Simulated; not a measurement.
# The potential step between two gates: 2H-WS2 3 layers, 2H (AA')

Two oppositely charged gates put a neutral stack in a displacement field D. The voltage between them is D/ε₀ times an electrical distance, shorter than the real one because the stack screens.

Set-up. Plane waves with PAW datasets (the program's set soft_2), PBE-D3(BJ); isolated slab, charged sheets 4 Å from the outer atoms behind model barriers, atoms held. Voltages count from the uncharged case.

```
  run  D/ε₀ (V/nm)  step in an electron's potential, upper less lower gate (eV)
run 1       −3.619                                                       −2.919
run 2       −1.810                                                       −1.460
run 3        0.000                                                        0.000
run 4        1.810                                                        1.460
run 5        3.619                                                        2.919
run 6        5.428                                                            ?
```

**Question.** What value belongs in the row marked “?”, and how far can the other rows tell?

A least-squares line through the 5 rows shown has slope 0.8066 and intercept 0.0000; no row lies more than 0.001 eV off it. The size of the slope, 0.807 nm, is the electrical distance; the sheets are 2.331 nm apart, and screening reaches beyond the outer atoms. At 5.428 it gives 0.8066 × 5.428 + 0.0000 = 4.378 eV, beyond the rows fitted. Rounding and scatter of the rows alone allow about ±0.001 eV there.

The run itself gives 4.372 eV: a miss of −0.006 eV, or 0.1 % of the value. Screening stays linear to within 1 % over this range.

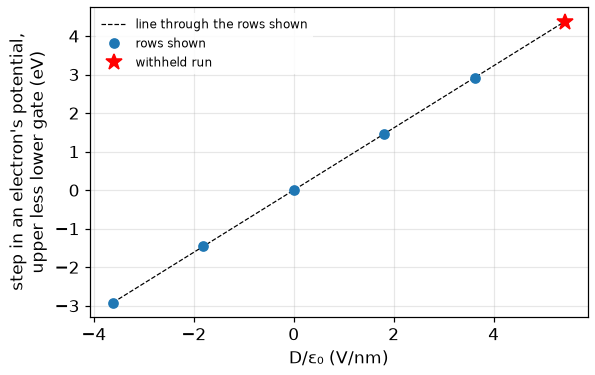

The fit and the withheld run.

**Limits.** The gates are model sheets, not atoms. Spin-orbit coupling is left out, which changes the bands of elements this heavy.

Wall times in the study that this comes from, which may hold more runs than are used here (PBE-D3(BJ), WS2, 9 atoms, cutoff 420 eV), all on 4 threads of Arm Neoverse V1, shared host:

| run | k-mesh | runs | wall time |
| --- | --- | --- | --- |
| cell relaxation | 12×12×1 | 1 | 3 min |
| SCF, bands and DOS | 30×30×1 | 3 | 2.8 to 3.1 min each |
| SCF and bands | 30×30×1 | 3 | 3.3 min each |

[Logs are printed without paths, hosts, clocks, repeated set-up lines and the standing remarks that a program may print on its own settings, such as how far it seeks lower states.]
